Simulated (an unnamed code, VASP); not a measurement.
# Si: VASP beside the unnamed code

Wanted: the spread between two codes on one cell, functional and k mesh.

Main program and level: unnamed code; plane waves, with VASP 6.6.1 beside it; dielectric response at LDA.

### Step 1. The structure

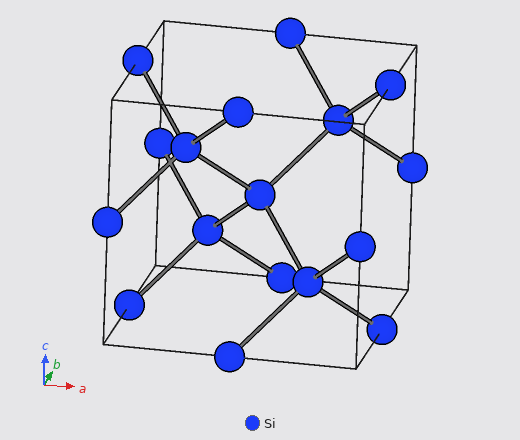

The starting structure, seen slightly off an axis (silicon blue). This picture shows the conventional cell, with its axes. Some periodic images of atoms are drawn too.

As a file:

```
Si
1.0
     0.00000    2.71550    2.71550
     2.71550    0.00000    2.71550
     2.71550    2.71550    0.00000
Si
2
Direct
  0.00000 0.00000 0.00000
  0.25000 0.25000 0.25000
```

### Step 2. VASP: dielectric response, LDA

The response to a field tests empty states and converges slowly with the mesh.

Lines of VASP's logs that name or quote its potential files are left out.

INCAR

```
SYSTEM = Si
PREC = Accurate
ENCUT = 450
EDIFF = 1E-08
NELM = 120
ISMEAR = 0
SIGMA = 0.02
LREAL = .FALSE.
ALGO = Normal
GGA = CA
NBANDS = 10
LASPH = .TRUE.
LWAVE = .FALSE.
LCHARG = .FALSE.
KPAR = 16
LEPSILON = .TRUE.
```

POSCAR

```
Si
1.0
    0.0000000000      2.7155000000      2.7155000000
    2.7155000000      0.0000000000      2.7155000000
    2.7155000000      2.7155000000      0.0000000000
Si
2
Direct
    0.0000000000      0.0000000000      0.0000000000
    0.2500000000      0.2500000000      0.2500000000
```

KPOINTS

```
Automatic mesh
0
Gamma
11 11 11
0 0 0
```

The projector-augmented-wave data sets are Si (LDA family, release 64).

On the command line:

```
$ mpirun -np 16 vasp_std
```

Numbers of over 12 decimals in the logs are rounded to 6 here.

The log of the run:

```text
[banner, memory and clock lines left out]
running   16 mpi-ranks, on    1 nodes
 distrk:  each k-point on    1 cores,   16 groups
 distr:  one band on    1 cores,    1 groups

 POSCAR found type information on POSCAR Si
 POSCAR found :  1 types and       2 ions
|                                                                             |
|           W    W    AA    RRRRR   N    N  II  N    N   GGGG   !!!           |
|           W    W   A  A   R    R  NN   N  II  NN   N  G    G  !!!           |
|           W    W  A    A  R    R  N N  N  II  N N  N  G       !!!           |
|           W WW W  AAAAAA  RRRRR   N  N N  II  N  N N  G  GGG   !            |
|           WW  WW  A    A  R   R   N   NN  II  N   NN  G    G                |
|           W    W  A    A  R    R  N    N  II  N    N   GGGG   !!!           |
|                                                                             |
|     For optimal performance we recommend to set                             |
|       NCORE = 2 up to number-of-cores-per-socket                            |
|     NCORE specifies how many cores store one orbital (NPAR=cpu/NCORE).      |
|     This setting can greatly improve the performance of VASP for DFT.       |
|     The default, NCORE=1 might be grossly inefficient on modern             |
|     multi-core architectures or massively parallel machines. Do your        |
|     Unfortunately you need to use the default for GW and RPA                |
|     calculations (for HF NCORE is supported but not extensively tested      |
|     yet).                                                                   |
|                                                                             |

 LDA part: xc-table for (Slater(with rela. corr.)+CA(PZ))
 , standard interpolation
 POSCAR, INCAR and KPOINTS ok, starting setup
 FFT: planning ... GRIDC
 FFT: planning ... GRID_SOFT
 FFT: planning ... GRID
 WAVECAR not read
 entering main loop
       N       E                     dE             d eps       ncg     rms          rms(c)
DAV:   1     0.510046332819E+01    0.51005E+01   -0.30403E+03  1120   0.556E+02
DAV:   2    -0.116635450959E+02   -0.16764E+02   -0.15891E+02  1560   0.812E+01
DAV:   3    -0.121731375572E+02   -0.50959E+00   -0.50842E+00  1370   0.128E+01
DAV:   4    -0.121773296691E+02   -0.41921E-02   -0.41917E-02  1426   0.150E+00
DAV:   5    -0.121773650626E+02   -0.35394E-04   -0.35393E-04  1372   0.114E-01    0.500E+00
DAV:   6    -0.119983005583E+02    0.17906E+00   -0.10890E-01  1270   0.139E+00    0.299E+00
DAV:   7    -0.119165561511E+02    0.81744E-01   -0.19293E-01  1282   0.191E+00    0.228E-01
DAV:   8    -0.119166843491E+02   -0.12820E-03   -0.71381E-03  1240   0.502E-01    0.769E-02
DAV:   9    -0.119166610646E+02    0.23285E-04   -0.20524E-04  1420   0.828E-02    0.606E-02
DAV:  10    -0.119166662941E+02   -0.52295E-05   -0.13566E-05  1304   0.234E-02    0.284E-02
DAV:  11    -0.119166662295E+02    0.64622E-07   -0.68403E-07  1352   0.487E-03    0.228E-03
DAV:  12    -0.119166662314E+02   -0.19073E-08   -0.11371E-08  1206   0.717E-04
   1 F= -.11916666E+02 E0= -.11916666E+02  d E =-.875822E-21
 Linear response reoptimize wavefunctions to high precision
DAV:   1    -0.119166662394E+02   -0.79240E-08   -0.35313E-09  1324   0.443E-04
DAV:   2    -0.119166662394E+02   -0.23874E-11   -0.21439E-11   716   0.342E-05
 Linear response G [H, r] |phi>, progress :
  Direction:   1
       N       E                     dE             d eps       ncg     rms
RMM:   1    -0.425930653013E+02   -0.42593E+02   -0.10419E+01  2846   0.421E+01
RMM:   2    -0.334150180023E+02    0.91780E+01   -0.35660E+00  1811   0.111E+01
RMM:   3    -0.333819508973E+02    0.33067E-01   -0.11564E-01  1822   0.184E+00
RMM:   4    -0.333793590264E+02    0.25919E-02   -0.27644E-03  1922   0.310E-01
RMM:   5    -0.333793146865E+02    0.44340E-04   -0.10628E-04  1916   0.557E-02
RMM:   6    -0.333793126581E+02    0.20284E-05   -0.45664E-06  1998   0.113E-02
RMM:   7    -0.333793125377E+02    0.12037E-06    0.15179E-07  1975   0.247E-03
RMM:   8    -0.333793125145E+02    0.23250E-07    0.14004E-06  2036   0.780E-04
RMM:   9    -0.333793126398E+02   -0.12528E-06    0.41146E-06  1718   0.436E-04
RMM:  10    -0.333793126892E+02   -0.49435E-07    0.57956E-06  1424   0.366E-04
RMM:  11    -0.333793126815E+02    0.76939E-08   -0.49503E-07  1244   0.352E-04
RMM:  12    -0.333793127642E+02   -0.82712E-07    0.18503E-06  1092   0.350E-04
RMM:  13    -0.333793127559E+02    0.83403E-08    0.38681E-06   953   0.350E-04
 Linear response G [H, r] |phi>, progress :
  Direction:   2
       N       E                     dE             d eps       ncg     rms
RMM:   1    -0.418862868925E+02   -0.41886E+02   -0.41773E+01  2794   0.403E+01
RMM:   2    -0.347500375467E+02    0.71362E+01   -0.27092E+00  1810   0.101E+01
RMM:   3    -0.347391010526E+02    0.10936E-01   -0.84754E-02  1823   0.163E+00
RMM:   4    -0.347377567648E+02    0.13443E-02   -0.23512E-03  1923   0.280E-01
RMM:   5    -0.347377092510E+02    0.47514E-04   -0.99396E-05  1922   0.509E-02
RMM:   6    -0.347377067154E+02    0.25356E-05   -0.59319E-06  1989   0.105E-02
RMM:   7    -0.347377064936E+02    0.22188E-06   -0.18776E-06  1987   0.236E-03
RMM:   8    -0.347377063971E+02    0.96489E-07   -0.13171E-05  2021   0.749E-04
[...]
RMM:  10    -0.181261574776E+02   -0.28799E-07    0.53936E-06  1405   0.279E-04
RMM:  11    -0.181261575092E+02   -0.31660E-07   -0.30821E-06  1170   0.273E-04
RMM:  12    -0.181261575093E+02   -0.73705E-10   -0.89372E-07   980   0.270E-04
RMM:  13    -0.181261575099E+02   -0.56986E-09   -0.88650E-07   883   0.271E-04
 Linear response to external field (no local field effect), progress :
  Direction:   1
       N       E                     dE             d eps       ncg     rms          rms(c)
RMM:   1    -0.188206668834E+01   -0.18821E+01   -0.96819E+00  2539   0.406E+00
RMM:   2    -0.189586884962E+01   -0.13802E-01   -0.17798E-02  1793   0.743E-01
RMM:   3    -0.189613235437E+01   -0.26350E-03   -0.23717E-04  1812   0.767E-02
RMM:   4    -0.189613430330E+01   -0.19489E-05   -0.30730E-06  1892   0.105E-02
RMM:   5    -0.189613433183E+01   -0.28523E-07   -0.54074E-08  1864   0.131E-03
RMM:   6    -0.189613433221E+01   -0.38139E-09   -0.30043E-09  1797   0.216E-04
 change of polarisation eV/A/(eV/A) component  1 :     3.792     2.309     0.394
 dielectric tensor                  component  1 :    18.135    10.432     1.780
 Linear response to external field (no local field effect), progress :
  Direction:   2
       N       E                     dE             d eps       ncg     rms          rms(c)
RMM:   1    -0.189260604424E+01   -0.18926E+01   -0.95940E+00  2533   0.407E+00
RMM:   2    -0.191573334699E+01   -0.23127E-01   -0.17862E-02  1804   0.738E-01
RMM:   3    -0.191599261459E+01   -0.25927E-03   -0.23326E-04  1824   0.756E-02
RMM:   4    -0.191599452909E+01   -0.19145E-05   -0.30089E-06  1902   0.102E-02
RMM:   5    -0.191599455875E+01   -0.29657E-07   -0.55954E-08  1878   0.127E-03
RMM:   6    -0.191599455918E+01   -0.43225E-09   -0.75665E-09  1807   0.209E-04
 change of polarisation eV/A/(eV/A) component  2 :     2.309     3.832    -0.465
 dielectric tensor                  component  2 :    10.432    18.315    -2.103
 Linear response to external field (no local field effect), progress :
  Direction:   3
       N       E                     dE             d eps       ncg     rms          rms(c)
RMM:   1    -0.617639765777E+00   -0.61764E+00   -0.28983E+00  2482   0.278E+00
RMM:   2    -0.640357447629E+00   -0.22718E-01   -0.82318E-03  1788   0.572E-01
RMM:   3    -0.640484118368E+00   -0.12667E-03   -0.11871E-04  1793   0.627E-02
RMM:   4    -0.640485183170E+00   -0.10648E-05   -0.17599E-06  1851   0.883E-03
RMM:   5    -0.640485201251E+00   -0.18081E-07   -0.36228E-08  1855   0.115E-03
RMM:   6    -0.640485201570E+00   -0.31837E-09   -0.29616E-09  1775   0.190E-04
 change of polarisation eV/A/(eV/A) component  3 :     0.394    -0.465     1.281
 dielectric tensor                  component  3 :     1.780    -2.103     6.788
 Linear response to external field, progress :
  Direction:   1
       N       E                     dE             d eps       ncg     rms          rms(c)
RMM:   1    -0.146380106561E+01   -0.14638E+01   -0.73884E+00  5621   0.363E+00
RMM:   2    -0.148397998033E+01   -0.20179E-01   -0.14734E-02  4023   0.682E-01    0.159E+00
RMM:   3    -0.143337695326E+01    0.50603E-01   -0.23168E-02  4000   0.732E-01    0.874E-01
RMM:   4    -0.146714107466E+01   -0.33764E-01   -0.23504E-02  4045   0.758E-01    0.154E-01
RMM:   5    -0.147956068142E+01   -0.12420E-01   -0.73702E-04  4072   0.174E-01    0.290E-02
RMM:   6    -0.148008023340E+01   -0.51955E-03   -0.15986E-05  4231   0.262E-02    0.160E-02
RMM:   7    -0.148031178949E+01   -0.23156E-03   -0.96305E-07  4206   0.654E-03    0.882E-04
RMM:   8    -0.148033478992E+01   -0.23000E-04   -0.30311E-08  4432   0.936E-04    0.244E-04
RMM:   9    -0.148033382621E+01    0.96372E-06   -0.26235E-09  4322   0.338E-04    0.698E-05
RMM:  10    -0.148033489690E+01   -0.10707E-05    0.17821E-09  3239   0.557E-05    0.633E-06
 change of polarisation eV/A/(eV/A) component  1 :     2.792     1.427     0.350
 dielectric tensor                  component  1 :    13.615     6.448     1.583
 Linear response to external field, progress :
  Direction:   2
       N       E                     dE             d eps       ncg     rms          rms(c)
RMM:   1    -0.146425568968E+01   -0.14643E+01   -0.73929E+00  5645   0.364E+00
RMM:   2    -0.148398759034E+01   -0.19732E-01   -0.14569E-02  4030   0.683E-01    0.159E+00
RMM:   3    -0.143337619116E+01    0.50611E-01   -0.23173E-02  4005   0.732E-01    0.874E-01
RMM:   4    -0.146714043288E+01   -0.33764E-01   -0.23515E-02  4054   0.758E-01    0.154E-01
RMM:   5    -0.147955893455E+01   -0.12419E-01   -0.73710E-04  4075   0.174E-01    0.290E-02
RMM:   6    -0.148008020437E+01   -0.52127E-03   -0.16004E-05  4235   0.262E-02    0.160E-02
RMM:   7    -0.148031149632E+01   -0.23129E-03   -0.96762E-07  4215   0.654E-03    0.883E-04
RMM:   8    -0.148033459694E+01   -0.23101E-04   -0.34267E-08  4439   0.940E-04    0.244E-04
RMM:   9    -0.148033362515E+01    0.97178E-06   -0.12512E-08  4311   0.340E-04    0.699E-05
RMM:  10    -0.148033469615E+01   -0.10710E-05   -0.26375E-09  3263   0.573E-05    0.636E-06
 change of polarisation eV/A/(eV/A) component  2 :     1.326     2.792    -0.103
 dielectric tensor                  component  2 :     5.991    13.615    -0.464
 Linear response to external field, progress :
  Direction:   3
       N       E                     dE             d eps       ncg     rms          rms(c)
RMM:   1    -0.146425567610E+01   -0.14643E+01   -0.73929E+00  5645   0.364E+00
RMM:   2    -0.148398834938E+01   -0.19733E-01   -0.14552E-02  4031   0.683E-01    0.159E+00
RMM:   3    -0.143337706298E+01    0.50611E-01   -0.23157E-02  4004   0.732E-01    0.874E-01
RMM:   4    -0.146714048697E+01   -0.33763E-01   -0.23499E-02  4055   0.758E-01    0.154E-01
RMM:   5    -0.147955920956E+01   -0.12419E-01   -0.73683E-04  4073   0.174E-01    0.290E-02
RMM:   6    -0.148007994289E+01   -0.52073E-03   -0.15980E-05  4232   0.262E-02    0.160E-02
RMM:   7    -0.148031153138E+01   -0.23159E-03   -0.96384E-07  4211   0.654E-03    0.883E-04
RMM:   8    -0.148033456793E+01   -0.23037E-04   -0.31066E-08  4439   0.938E-04    0.244E-04
RMM:   9    -0.148033360903E+01    0.95890E-06   -0.98178E-09  4336   0.338E-04    0.699E-05
RMM:  10    -0.148033468439E+01   -0.10754E-05   -0.13693E-07  3241   0.559E-05    0.634E-06
 change of polarisation eV/A/(eV/A) component  3 :     0.249     0.974     2.792
 dielectric tensor                  component  3 :     1.125     4.402    13.615
 Born effective charges drift removed
```

From OUTCAR (step 2):

```text
ion  position               nearest neighbor table
   1  0.000  0.000  0.000-   2 2.35   2 2.35   2 2.35   2 2.35
   2  0.250  0.250  0.250-   1 2.35   1 2.35   1 2.35   1 2.35

  LATTYP: Found a face centered cubic cell.
 ALAT       =     5.4310000000

 Subroutine GETGRP returns: Found 48 space group operations
 (whereof 24 operations were pure point group operations)

The static configuration has the point symmetry T_d .
 The point group associated with its full space group is O_h .

 Found     56 irreducible k-points:

   k-points           NKPTS =     56   k-points in BZ     NKDIM =     56   number of bands    NBANDS=     10

   dimension x,y,z NGX =    28 NGY =   28 NGZ =   28
   dimension x,y,z NGXF=    56 NGYF=   56 NGZF=   56

   ENCUT  =  450.0 eV  33.07 Ry    5.75 a.u.   6.64  6.64  6.64*2*pi/ulx,y,z

   NELECT =       8.0000    total number of electrons

 k-points in reciprocal lattice and weights: Automatic mesh
   0.00000000  0.00000000  0.00000000       0.001
   0.09090909  0.00000000  0.00000000       0.006
   0.18181818  0.00000000  0.00000000       0.006
   0.27272727  0.00000000  0.00000000       0.006
   0.36363636  0.00000000  0.00000000       0.006
   0.45454545  0.00000000  0.00000000       0.006
   0.09090909  0.09090909  0.00000000       0.005
   0.18181818  0.09090909  0.00000000       0.018
   0.27272727  0.09090909  0.00000000       0.018
[...]
-0.36363636  0.45454545  0.18181818       0.018
  -0.27272727  0.45454545  0.18181818       0.018

 average (electrostatic) potential at core
       1 -84.8943       2 -84.8943

  Total       -0.3648233     -0.3648233     -0.3648233     -0.0000000      0.0000000     -0.0000000
  in kB      -14.5953219    -14.5953219    -14.5953219     -0.0000000      0.0000000     -0.0000000
  external PRESSURE =     -14.5953219 kB  Pullay stress =       0.0000000 kB

  energy-cutoff  :      450.00
  volume of cell :       40.05
      direct lattice vectors                 reciprocal lattice vectors
     0.000000000  2.715500000  2.715500000    -0.184128153  0.184128153  0.184128153
     2.715500000  0.000000000  2.715500000     0.184128153 -0.184128153  0.184128153
     2.715500000  2.715500000  0.000000000     0.184128153  0.184128153 -0.184128153

 POSITION                                       TOTAL-FORCE (eV/Angst)
 -----------------------------------------------------------------------------------
      0.00000      0.00000      0.00000         0.000000      0.000000      0.000000
      1.35775      1.35775      1.35775        -0.000000     -0.000000     -0.000000
 -----------------------------------------------------------------------------------
    total drift:                                0.000000      0.000000     -0.000000

 MACROSCOPIC STATIC DIELECTRIC TENSOR (including local field effects in DFT)
 ------------------------------------------------------
          13.614852     0.000000    -0.000000
           0.000000    13.614852     0.000000
           0.000000     0.000000    13.614852
 ------------------------------------------------------

 PIEZOELECTRIC TENSOR (including local field effects)  for field in x, y, z        (C/m^2)
          XX          YY          ZZ          XY          YZ          ZX
  --------------------------------------------------------------------------------
  x     0.00000    -0.00000    -0.00000    -0.00000    -0.00000     0.00000
  y     0.00000     0.00000     0.00000     0.00000     0.00000     0.00000
  z     0.00000     0.00000     0.00000     0.00000     0.00000     0.00000

 BORN EFFECTIVE CHARGES (including local field effects) (in |e|, cummulative output)
 ---------------------------------------------------------------------------------
 ion    1
    1    -0.00000     0.00000     0.00000
    2    -0.00000    -0.00000    -0.00000
    3    -0.00000     0.00000    -0.00000
 ion    2
    1     0.00000     0.00000     0.00000
    2     0.00000     0.00000     0.00000
    3     0.00000    -0.00000     0.00000
```

(Part 1 of 2 ends here.)

[Lines on the potential files, build, host, timing and source positions are cut from VASP's logs without a mark.]

[Logs are printed without paths, hosts, clocks, repeated set-up lines and the standing remarks that a program may print on its own settings, such as how far it seeks lower states.]

[Hosts, paths, dates, database ids (printed as entryN), source tags and the programs' standing remarks are cut or masked in the printed files.]
